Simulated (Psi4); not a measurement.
# C2H2N2S (1,3,4-Thiadiazole) at MP2/def2-SVP

Aim: the energy change on altering one bond length of C2H2N2S (1,3,4-Thiadiazole) at MP2/def2-SVP, from 2 runs. 

The calculation is run with Psi4 1.11.

1 further run of the same task is left out (set aside as unsound or not needed).

### Step 1. The molecule

The species is C2H2N2S (7 atoms), meant as a singlet with charge 0. SMILES: `c1nncs1`. Geometry: relaxed at PBE0-D4/def2-TZVP.

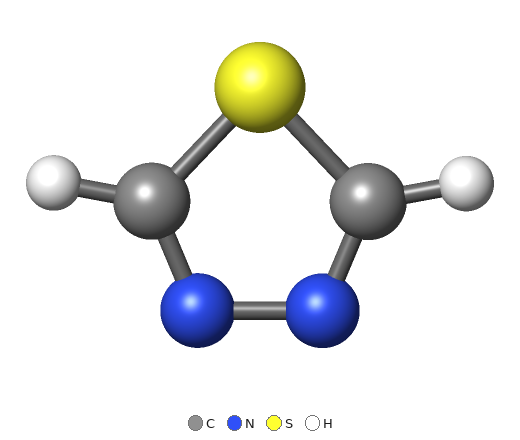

The structure, seen from a chosen angle (carbon grey, nitrogen blue, sulfur yellow, hydrogen white).

### Step 2. A single-point energy at MP2/def2-SVP

Input file input.dat:

```
memory 2.2 GB

molecule {
  0 1
  C     -0.441870     0.687030     0.847880
  N     -1.253510    -0.118070     0.239750
  N     -0.637390    -0.855000    -0.710930
  C      0.627200    -0.591640    -0.801710
  S      1.175790     0.605040     0.293010
  H     -0.754010     1.354990     1.638180
  H      1.283780    -1.082350    -1.506180
  units angstrom
  symmetry c1
  no_reorient
  no_com
}

set {
  puream true
  e_convergence 1e-09
  d_convergence 1e-08
  scf_type pk
  num_frozen_docc 9
  mp2_type conv
}

energy("mp2/def2-SVP")
```

On the command line:

```console
psi4 -i input.dat -o output.dat -n 1
```

output.dat:

```text
[...]
  Running in c1 symmetry.
[...]
  Nuclear repulsion =  208.478373458827093
[...]
  Multiplicity = 1
[...]
  Nalpha       = 22
  Nbeta        = 22
[...]
    Number of basis functions: 84
[...]
   @RHF iter   1:  -582.90693475112334   -1.19137e-01   4.34494e-03 DIIS/ADIIS
[...]
   @RHF iter  12:  -582.99924327952851   -1.59162e-11   6.73408e-09 DIIS
[...]
    Orbital Energies [Eh]
    ---------------------
    Doubly Occupied:
       1A    -91.984016     2A    -15.608438     3A    -15.607871
       4A    -11.321924     5A    -11.321870     6A     -9.022772
       7A     -6.709919     8A     -6.709022     9A     -6.707180
      10A     -1.372612    11A     -1.112967    12A     -1.091230
      13A     -0.845144    14A     -0.803557    15A     -0.719976
      16A     -0.609025    17A     -0.596322    18A     -0.592646
      19A     -0.473458    20A     -0.433569    21A     -0.418395
      22A     -0.399100
[...]
  @RHF Final Energy:  -582.99924327952851
   => Energetics <=
    Nuclear Repulsion Energy =            208.4783734588270931
    One-Electron Energy =               -1214.0332098435892476
    Two-Electron Energy =                 422.5555931052337542
    Total Energy =                       -582.9992432795284003
[...]
 Multipole Moments:
 ------------------------------------------------------------------------------------
     Multipole            Electronic (a.u.)      Nuclear  (a.u.)        Total (a.u.)
 ------------------------------------------------------------------------------------
 L = 1.  Multiply by 2.5417464519 to convert [e a0] to [Debye]
 Dipole X            :        -12.3886871           13.6402132            1.2515262
 Dipole Y            :         -6.3746460            7.0186885            0.6440425
 Dipole Z            :         -3.0876019            3.3994661            0.3118642
 Magnitude           :                                                    1.4416545
[...]
	SCS-MP2 Total Energy (a.u.)        :  -583.68821345832214
	SOS-MP2 Total Energy (a.u.)        :  -583.62328188143817
	SCSN-MP2 Total Energy (a.u.)       :  -583.34208200547585
[...]
	SOS-PI-MP2 Total Energy (a.u.)     :  -583.72728831508982
[...]
	MP2 Total Energy (a.u.)            :  -583.71407017843853
[...]
```

Wall time 6 s (1 thread of AMD EPYC 7R43 (Zen 3), shared host); peak memory 0.39 GiB.

### Step 3. The distorted shape at the same level

Input file job.in:

```
memory 2200 mb

molecule mol {
  C     -1.20727988     1.57652103     2.00167917
  N     -2.74105719     0.05510252     0.85248002
  N     -1.57675913    -1.33749335    -0.94404481
  C      0.81296963    -0.83981508    -1.11559415
  S      1.84965448     1.42158238     0.95312683
  H     -1.79713899     2.83878249     3.49512973
  H      2.42599260    -2.04534507    -2.84626769
  units au
  symmetry c1
}

set basis def2-SVP
set puream true
set e_convergence 1e-09
set d_convergence 1e-08
set scf_type pk
set num_frozen_docc 9
set mp2_type conv

energy('mp2')
```

On the command line:

```console
psi4 job.in job.out -n 1
```

job.out:

```text
[...]
  Running in c1 symmetry.
[...]
  Nuclear repulsion =  207.061460975214800
[...]
  Multiplicity = 1
[...]
  Nalpha       = 22
  Nbeta        = 22
[...]
    Number of basis functions: 84
[...]
   @RHF iter   1:  -582.85624184107587   -2.22205e-01   4.49992e-03 ADIIS/DIIS
[...]
   @RHF iter  15:  -582.95397788907053   -9.09495e-13   4.64908e-09 DIIS
[...]
    Orbital Energies [Eh]
    ---------------------
    Doubly Occupied:
       1A    -91.986522     2A    -15.610227     3A    -15.609075
       4A    -11.346200     5A    -11.322791     6A     -9.025010
       7A     -6.712118     8A     -6.711238     9A     -6.709350
      10A     -1.374037    11A     -1.110491    12A     -1.090708
      13A     -0.837499    14A     -0.785371    15A     -0.693579
      16A     -0.610256    17A     -0.594482    18A     -0.554320
      19A     -0.469335    20A     -0.433429    21A     -0.419453
      22A     -0.399886
[...]
  @RHF Final Energy:  -582.95397788907053
   => Energetics <=
    Nuclear Repulsion Energy =            207.0614609752147999
    One-Electron Energy =               -1211.2201213460530198
    Two-Electron Energy =                 421.2046824817676338
    Total Energy =                       -582.9539778890705293
[...]
 Multipole Moments:
 ------------------------------------------------------------------------------------
     Multipole            Electronic (a.u.)      Nuclear  (a.u.)        Total (a.u.)
 ------------------------------------------------------------------------------------
 L = 1.  Multiply by 2.5417464519 to convert [e a0] to [Debye]
 Dipole X            :          0.8492402            0.4076924            1.2569326
 Dipole Y            :          0.6631110           -0.0177040            0.6454070
 Dipole Z            :          0.4485393           -0.1368104            0.3117289
 Magnitude           :                                                    1.4469294
[...]
	SCS-MP2 Total Energy (a.u.)        :  -583.64915702465282
	SOS-MP2 Total Energy (a.u.)        :  -583.63638618633979
	SCSN-MP2 Total Energy (a.u.)       :  -583.29857066994646
[...]
	SOS-PI-MP2 Total Energy (a.u.)     :  -583.68887913228366
[...]
	MP2 Total Energy (a.u.)            :  -583.67469870127888
[...]
```

Run time: 6 s. Hardware: 1 thread of AMD EPYC 7R43 (Zen 3), shared host; peak memory 0.39 GiB.

### Step 4. What came out

At MP2/def2-SVP, 9 core orbitals frozen:

```
                                                         quantity          value
                                        first shape: total energy  -583.71407 Eh
                 first shape: HOMO energy (Hartree–Fock orbitals)      -10.86 eV
                 first shape: LUMO energy (Hartree–Fock orbitals)        2.68 eV
               first shape: HOMO–LUMO gap (Hartree–Fock orbitals)       13.54 eV
         first shape: correlation energy (9 core orbitals frozen)     -714.8 mEh
                                    distorted shape: total energy  -583.67470 Eh
             distorted shape: HOMO energy (Hartree–Fock orbitals)      -10.88 eV
             distorted shape: LUMO energy (Hartree–Fock orbitals)        2.70 eV
           distorted shape: HOMO–LUMO gap (Hartree–Fock orbitals)       13.59 eV
     distorted shape: correlation energy (9 core orbitals frozen)     -720.7 mEh
energy change with the C4–H7 bond stretched from 1.081 to 1.405 Å       1.071 eV
```

What this shows: With the C4–H7 bond stretched from 1.081 to 1.405 Å the energy rises by 1.07 eV (103 kJ/mol). The first shape isn't relaxed at this level, so the change isn't measured from a minimum.
